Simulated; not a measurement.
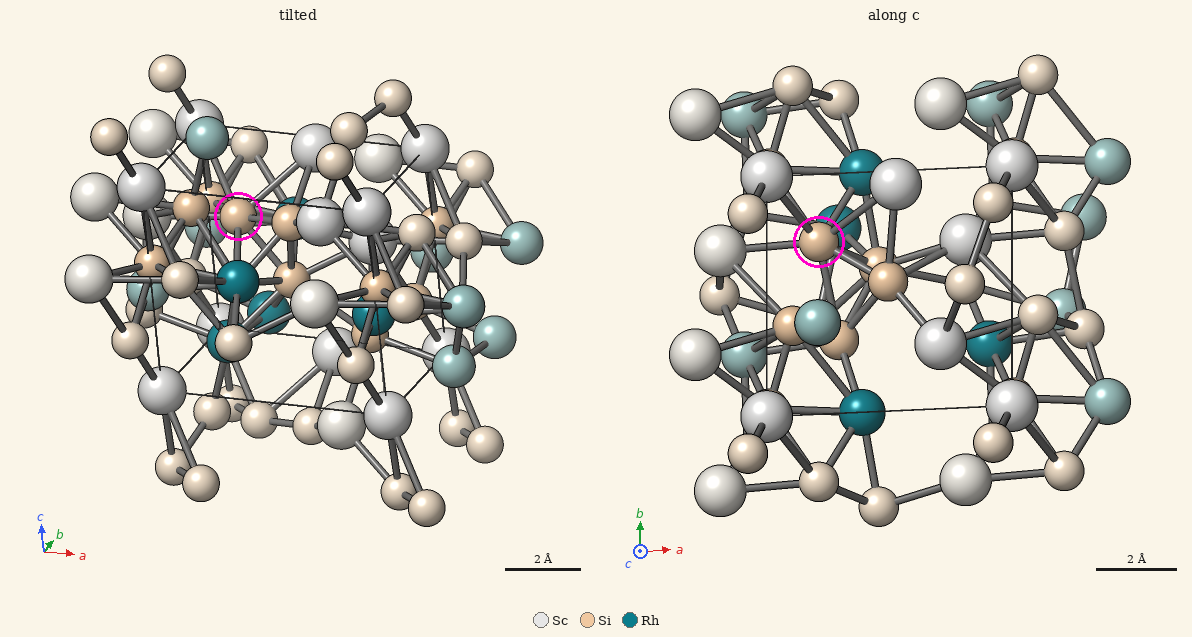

This ball-and-stick model is shown slightly off an axis and along the c axis. The simulation cell is outlined; an atom on or near a face, edge or corner is repeated at each equivalent position. Bonds that leave the box are completed with the atoms at their other ends, in fainter colours.

Size of the cell: a = 6.184 Å, b = 6.411 Å, c = 6.748 Å, α = 110.08°, β = 94.72°, γ = 85.98°.

The composition is ScSi$_{2}$Rh.

Is there crystalline order inside this cell?

Answer. No. The atoms show no order inside the cell (space group P1); it is a periodic model of a disordered solid.

Name the atom inside the ring and give its neighbours.

Answer. It is a silicon atom, bonded to four Si, three Sc and one Rh (about 2.1 to 2.5 Å to Si, 2.5 to 2.8 Å to Sc, 2.4 Å to Rh).

What is drawn is a made-up disordered cell; it hasn't been relaxed. It was the input of a calculation with the program.

At this level of theory the cell isn't at rest (force components up to 4.0 eV/Å), so its distances can differ from those at equilibrium, the more so the softer the solid.

Run time: the run behind this (16 atoms in its input) took 34 s of wall time on 2 threads (processor not recorded). The program was a development build.
